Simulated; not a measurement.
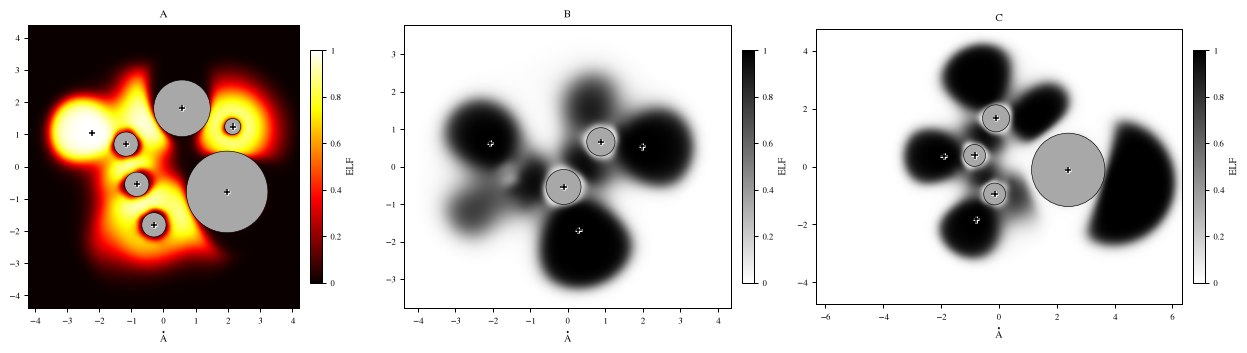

The ELF of 3 systems, each on a plane through atoms (crosses mark nuclei in the plane; grey discs cover the cores).

Theory: isolated molecule in a Gaussian basis; Kohn-Sham density functional theory, functional PBE0.

System 1: C2H5BGa (SMILES [CH2]1[BH]2->[Ga]1[CH2]2) (doublet), the plane of atoms B3, C2 and H9. Geometry: r2SCAN-D4/def2-SVP.

```yaml
atoms:
  - { symbol: C, position_ang: [1.0535, -1.6078, -0.1028] }
  - { symbol: C, position_ang: [0.8934, 0.9834, 0.2211] }
  - { symbol: B, position_ang: [0.1984, -0.4029, 0.4030] }
  - { symbol: Ga, position_ang: [2.4629, -0.2880, 0.6011] }
  - { symbol: H, position_ang: [-0.7006, -0.5587, 1.2050] }
  - { symbol: H, position_ang: [0.8797, -2.6421, 0.2146] }
  - { symbol: H, position_ang: [1.3630, -1.5760, -1.1672] }
  - { symbol: H, position_ang: [1.1896, 1.2505, -0.8136] }
  - { symbol: H, position_ang: [0.6001, 1.8800, 0.7788] }
```

System 2: C3H3FLiNa, the plane of atoms Li5, F4 and Na6. Geometry: PBE-D3(BJ)/def2-SVP.

```
atom    x (Å)    y (Å)    z (Å)
   C  -0.6674  -0.7702   1.0778
   C  -1.6516   0.0133   0.7904
   C  -2.5846   0.9055   0.3450
   F   0.8300   0.6881  -1.5469
  Li   0.8379  -0.4084  -0.2843
  Na  -0.9935   1.5891  -1.4452
   H  -0.6947  -1.4839   1.9191
   H  -2.7424   1.8499   0.8990
   H  -3.4538   0.5405  -0.2338
```

System 3: C2H8B2Ca, the plane of atoms C1, B4 and Ca5. Geometry: B3LYP/6-31G*.

| atom | x (Å) | y (Å) | z (Å) |
| --- | --- | --- | --- |
| C | -0.3114 | 0.2810 | 0.3769 |
| C | 1.1377 | 0.1165 | -0.0190 |
| B | 0.2233 | 0.8387 | -1.1406 |
| B | -0.8752 | 1.5874 | 0.7919 |
| Ca | 1.8423 | 2.7048 | -0.0826 |
| H | 0.2664 | 2.0338 | -1.4070 |
| H | -0.1356 | 0.2000 | -2.0825 |
| H | -0.9513 | -0.5934 | 0.2867 |
| H | -2.0357 | 1.8213 | 0.9423 |
| H | -0.1396 | 2.5495 | 1.0412 |
| H | 1.8706 | 0.5148 | 0.7075 |
| H | 1.4588 | -0.8903 | -0.2787 |
| H | 3.4165 | 3.9466 | -0.1288 |

Q: Which map belongs to which system?

A: Panel A is system 2, C3H3FLiNa: the plane holds C, F, Li, Na and H. C–C (1.29 Å): the ELF peaks at about 0.90 between the atoms; a short, multiple covalent bond. Panel B is system 1, C2H5BGa: the plane holds C, B and H. C–B (1.56 Å): the ELF peaks at about 0.95 between the atoms (a covalent bond). Panel C is system 3, C2H8B2Ca: the plane holds C, B, Ca and H. C–B (1.48 Å): the ELF peaks at about 0.95 between the atoms, as expected for localised, covalent bonding.

Cost: 3 timed runs behind this (inputs of 9 to 13 atoms) took 6.9 to 11 s of wall time each, on 2 threads of Arm Neoverse V2. Launch command: `dft run input.yaml --threads 2 --pin off --max-ram 4350MiB --events-out events.jsonl --progress --plain --runs-dir runs`. The hosts were shared, and the program was a development build.
